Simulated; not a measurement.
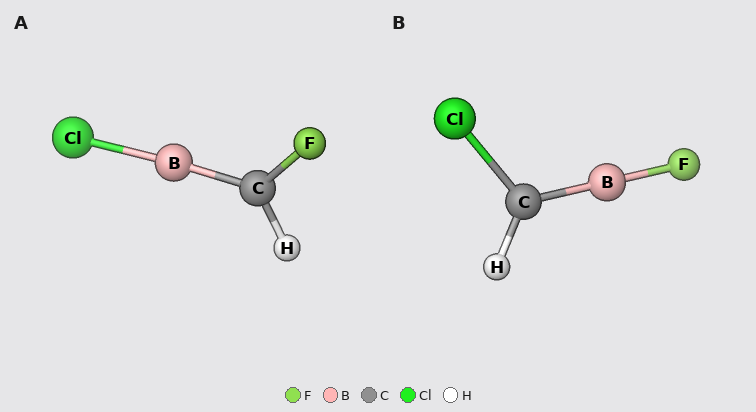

2 stationary structures of one formula. Geometries: PBE0-D4/def2-TZVP. Electronic energies: PBE0-D4/def2-TZVPP, without zero-point energy. No frequency run is at hand to confirm each as a minimum.

> Which structure is the most stable?

B is lowest (Cs); A lies 19.1 kcal/mol above it (Cs).

Give E(B) − E(A) in kcal/mol at these levels too: ωB97M-V/def2-TZVPP; RHF-CCSD(T) (frozen core)/def2-TZVPP; r2SCAN-D4/def2-TZVPP; B3LYP-D4/def2-TZVPP; PBE0-D4/def2-TZVP; PBE-D4/def2-TZVPP; PBE0-D4/def2-TZVPP.

```csv
level,E(B) − E(A) (kcal/mol)
ωB97M-V/def2-TZVPP,−20.0
RHF-CCSD(T) (frozen core)/def2-TZVPP,−19.5
r2SCAN-D4/def2-TZVPP,−18.8
B3LYP-D4/def2-TZVPP,−19.3
PBE0-D4/def2-TZVP,−19.1
PBE-D4/def2-TZVPP,−18.0
PBE0-D4/def2-TZVPP,−19.1
```

Cost: 14 timed runs behind this (inputs of 5 atoms) took 2.1 to 36 s of wall time each (median 4.6 s), on 2 threads of Arm Neoverse N1. The hosts were shared, and the program was a development build.
